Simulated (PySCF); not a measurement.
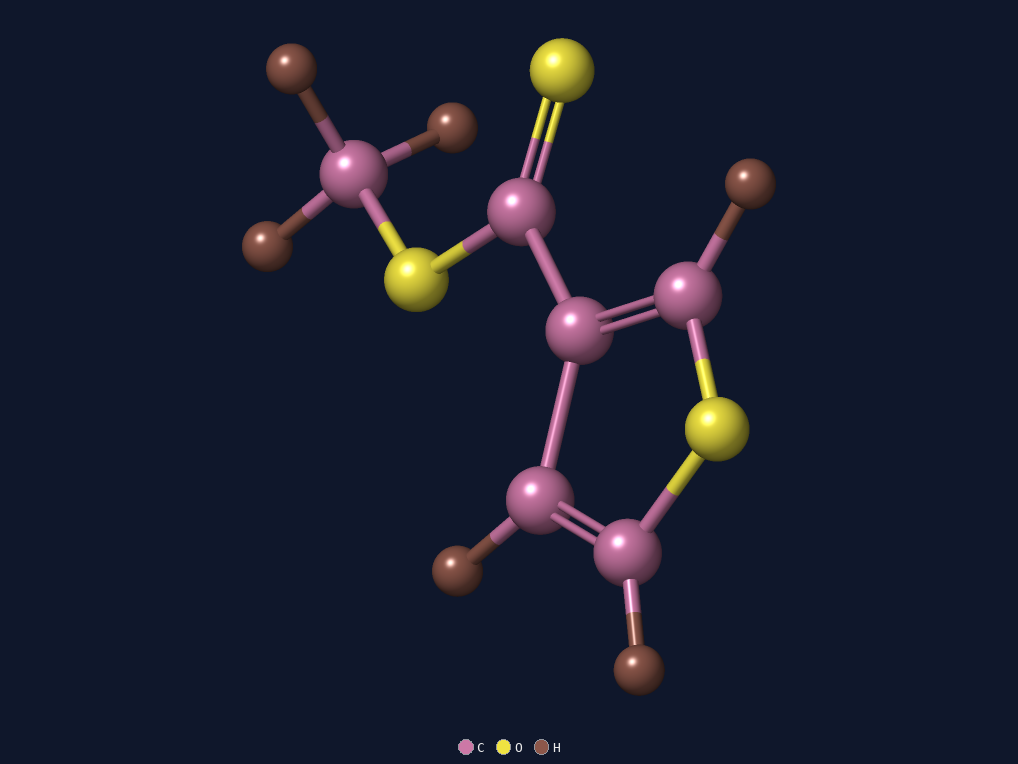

The picture comes from a calculation with PySCF.

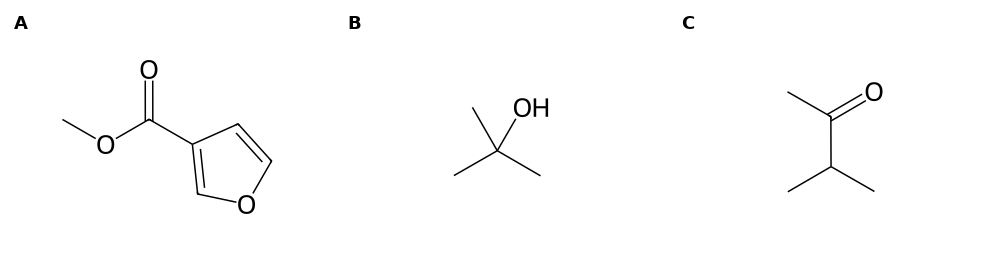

**Which structural formula matches the 3D model?**

A, `COC(=O)c1ccoc1`.

Cost: 3 timed runs behind this (inputs of 15 to 16 atoms) took 30 s to 3.8 min of wall time each, on one thread (processor not recorded).
